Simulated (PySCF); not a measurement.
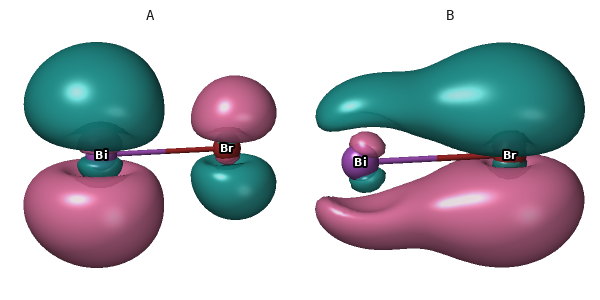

Figure 1: BiBr (triplet). Two frontier α-spin orbitals, each drawn at the value that holds 80 % of its norm (teal and pink are the two phases), in no order; of a degenerate pair one member is drawn.

Core potentials replace the inner electrons of Bi.

Method: PBE0/cc-pVTZ(-PP), non-relativistic Hamiltonian with scalar-relativistic core potentials where named, at a bond length of 2.593 Å in PySCF 2.14.0.

Name the orbitals and rank them from lowest to highest energy.

Orbital B: π, occupied in this spin, −8.64 eV; mainly on Br (85 %).
Orbital A: π, occupied in this spin, −6.17 eV; mainly on Bi (85 %).
